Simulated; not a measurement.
# Single-point calculation of Al₃₂N₃₁C (charge +1) (part 1 of 2)

- system: Al₃₂N₃₁C (defect cell, 64 atoms in the cell, total charge +1)
- method: DFT, HSE06, PAW, plane waves (unnamed code)

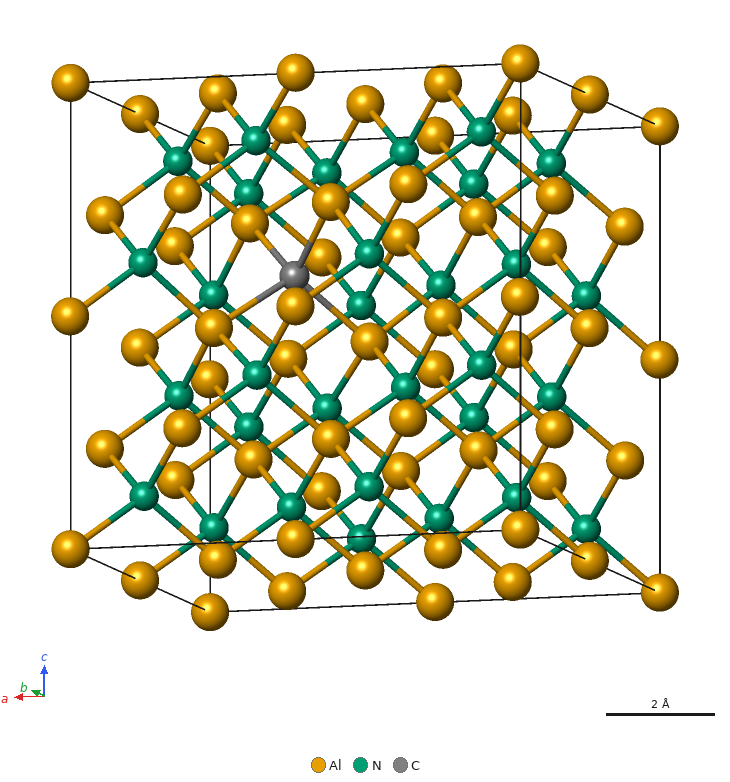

*The structure as given in the input (ball-and-stick view of the cell of the calculation, seen at an oblique angle).*

Near neighbours in the crystal (not all of them lie inside the picture): Al has 4 N at 1.88 to 1.91 Å; Al has 1 C at 1.94 to 2.01 Å and 3 N at 1.87 to 1.90 Å; N has 4 Al at 1.87 to 1.91 Å; C has 4 Al at 1.94 to 2.01 Å.

### Summary

| quantity | value |
| --- | --- |
| outcome | converged |
| electrons treated | 254 |
| free energy | −29457.5406 eV |
| Fermi energy | 6.473 eV |
| largest force (length of the vector) | 0.762 eV/Å |
| hardware | 8 threads of Arm Neoverse-V2, 18 GiB of memory available, shared host |
| wall time | 3.8 min (CPU time 29 min) |
| peak memory | 2.7 GiB |

Warnings of the run: the state was not tested for a lower one. The k-point mesh is coarse for a cell of this size, so the results may not be converged.

### The input
```yaml
crystal:
  lattice:
    - [8.755444, 0.000000, 0.000000]
    - [0.000000, 8.755444, 0.000000]
    - [0.000000, 0.000000, 8.755444]
  atoms:
    - { symbol: Al, position: [0.000246, 0.000401, 0.000096] }
    - { symbol: Al, position: [0.001014, 0.001252, 0.499406] }
    - { symbol: Al, position: [0.001100, 0.499737, 0.000872] }
    - { symbol: Al, position: [0.001571, 0.500083, 0.499918] }
    - { symbol: Al, position: [0.499581, 0.001268, 0.000800] }
    - { symbol: Al, position: [0.499907, 0.001831, 0.499858] }
    - { symbol: Al, position: [0.500171, 0.500289, 0.001135] }
    - { symbol: Al, position: [0.492748, 0.493132, 0.492584] }
    - { symbol: Al, position: [0.249937, 0.250088, 0.999754] }
    - { symbol: Al, position: [0.248431, 0.248628, 0.498495] }
    - { symbol: Al, position: [0.249134, 0.751882, 0.000972] }
    - { symbol: Al, position: [0.249844, 0.749174, 0.499172] }
    - { symbol: Al, position: [0.751693, 0.249268, 0.001023] }
    - { symbol: Al, position: [0.748954, 0.250144, 0.499242] }
    - { symbol: Al, position: [0.750286, 0.750445, 0.000771] }
    - { symbol: Al, position: [0.756863, 0.757267, 0.497167] }
    - { symbol: Al, position: [0.249861, 0.000142, 0.249672] }
    - { symbol: Al, position: [0.249061, 0.001519, 0.751308] }
    - { symbol: Al, position: [0.248545, 0.498953, 0.248266] }
    - { symbol: Al, position: [0.249810, 0.499574, 0.748631] }
    - { symbol: Al, position: [0.751551, 0.001355, 0.248961] }
    - { symbol: Al, position: [0.750276, 0.001434, 0.750174] }
    - { symbol: Al, position: [0.748792, 0.499528, 0.249595] }
    - { symbol: Al, position: [0.757544, 0.497240, 0.756543] }
    - { symbol: Al, position: [0.999953, 0.250041, 0.249704] }
    - { symbol: Al, position: [0.001338, 0.249176, 0.751355] }
    - { symbol: Al, position: [0.001110, 0.751792, 0.248949] }
    - { symbol: Al, position: [0.001211, 0.750465, 0.750202] }
    - { symbol: Al, position: [0.498748, 0.248732, 0.248249] }
    - { symbol: Al, position: [0.499458, 0.250118, 0.748663] }
    - { symbol: Al, position: [0.499332, 0.749042, 0.249598] }
    - { symbol: Al, position: [0.497012, 0.757685, 0.756296] }
    - { symbol: N, position: [0.125073, 0.125256, 0.124883] }
    - { symbol: N, position: [0.124901, 0.125073, 0.624710] }
    - { symbol: N, position: [0.124950, 0.625163, 0.124760] }
    - { symbol: N, position: [0.125362, 0.625508, 0.625044] }
    - { symbol: N, position: [0.624942, 0.125099, 0.124733] }
    - { symbol: N, position: [0.625294, 0.125588, 0.625051] }
    - { symbol: N, position: [0.625288, 0.625505, 0.125098] }
    - { symbol: N, position: [0.374692, 0.374893, 0.124278] }
    - { symbol: N, position: [0.371726, 0.371943, 0.624575] }
    - { symbol: N, position: [0.375291, 0.875455, 0.124978] }
    - { symbol: N, position: [0.374287, 0.876502, 0.624152] }
    - { symbol: N, position: [0.875268, 0.375458, 0.125042] }
    - { symbol: N, position: [0.876396, 0.374408, 0.624247] }
    - { symbol: N, position: [0.875389, 0.875615, 0.125338] }
    - { symbol: N, position: [0.877383, 0.877597, 0.626044] }
    - { symbol: N, position: [0.374596, 0.124811, 0.374318] }
    - { symbol: N, position: [0.375288, 0.125438, 0.875028] }
    - { symbol: N, position: [0.371760, 0.624969, 0.371560] }
    - { symbol: N, position: [0.374671, 0.624670, 0.875559] }
    - { symbol: N, position: [0.875183, 0.125327, 0.375069] }
    - { symbol: N, position: [0.875551, 0.125648, 0.875347] }
    - { symbol: N, position: [0.875705, 0.624519, 0.374635] }
    - { symbol: N, position: [0.877726, 0.626271, 0.877413] }
    - { symbol: N, position: [0.124605, 0.374814, 0.374334] }
    - { symbol: N, position: [0.125253, 0.375430, 0.875075] }
    - { symbol: N, position: [0.125079, 0.875422, 0.375046] }
    - { symbol: N, position: [0.125536, 0.875739, 0.875310] }
    - { symbol: N, position: [0.624744, 0.372008, 0.371591] }
    - { symbol: N, position: [0.624559, 0.374728, 0.875747] }
    - { symbol: N, position: [0.624317, 0.876004, 0.374570] }
    - { symbol: N, position: [0.626085, 0.877743, 0.877217] }
    - { symbol: C, position: [0.620491, 0.620066, 0.621392] }
  symmetry: { detect: false }
kpoints:
  mp_grid: { grid: [1, 1, 1], shift: [0.25, 0.25, 0.25] }
hamiltonian:
  xc: hse06
total_charge: 1
scf:
  occupations: { method: fermi_dirac, width: 0.01 }
output:
  forces: true
  eigenvalues: true
  populations: true
  charged_corrections: { epsilon: 8.5 }
  eigenstates: { kpoints: [[0.25, 0.25, 0.25]], e_range: [-6.0, 6.0], localisation: true }
  write_density: true
  write_potential: true
  elf: true
  volumetric_format: npy
```

Run as:
```bash
dft run in.yaml --threads 8 --pin off --max-ram 17100MiB --runs-dir r --events-out ev --progress --plain
```

### What the program printed
```
Pseudopotentials: kind: paw
Functional definition: HSE06
  parameter a = 0.25
  parameter omega = 0.11/bohr
  exchange = pbe_x - a*pbe_x_sr(omega) + a*exact_x_sr(omega)
  correlation = pbe_c
Crystal: 64 atoms, lattice volume = 671.173 Å³
Basis set: ecut = 420 eV, 13205 PW (Γ), exchange–correlation on 120×120×120 points (8 copies of the dense FFT grid, shifted against one another)
Bands: 191, of which v1, the nominal top of the filled ones, is band 127 counted from 1 (126 counted from 0)
Symmetry: 1 space group operations
k-points: 1
Non-local potential: Al, projectors of the file, l = 0: 2, l = 1: 2, l = 2: 1
Non-local potential: N, projectors of the file, l = 0: 2, l = 1: 2, l = 2: 1
Non-local potential: C, projectors of the file, l = 0: 2, l = 1: 2, l = 2: 1
PAW form: soft (Blöchl's): semilocal exchange-correlation on the pseudo side does not see the compensation charge
PAW frozen core: Al, regenerated for the run's functional, and the local potential with it (the file was generated under x = pbe(κ = 0.804, μ = 0.2195149727645171), c = pbe(β = 0.06672455060314922))
PAW frozen core: N, regenerated for the run's functional, and the local potential with it (the file was generated under x = pbe(κ = 0.804, μ = 0.2195149727645171), c = pbe(β = 0.06672455060314922))
PAW frozen core: C, regenerated for the run's functional, and the local potential with it (the file was generated under x = pbe(κ = 0.804, μ = 0.2195149727645171), c = pbe(β = 0.06672455060314922))
PAW one-centre angular grid: Al, 110 points (default); XC on 64 Gauss nodes
PAW one-centre angular grid: N, 110 points (default); XC on 64 Gauss nodes
PAW one-centre angular grid: C, 110 points (default); XC on 64 Gauss nodes
Initial density: superposition of atomic densities (neutral atoms scaled as one to the charged cell's electrons: chi_scale 0, normalization atom), corrected by the library's trained network
Initial wavefunctions: pseudopotential atomic-orbital guess
Functional: x = pbe(κ = 0.804, μ = 0.2195149727645171), c = pbe(β = 0.06672455060314922), warm-up for x = pbe(κ = 0.804, μ = 0.2195149727645171) + 0.25 (exact − pbe) at short range (hse, ω = 0.20786987370883472 Å⁻¹), c = pbe(β = 0.06672455060314922); HSE06 as pw.x's `hse` composes it (authors' and Libxc's form: `xc: wpbeh`)
```
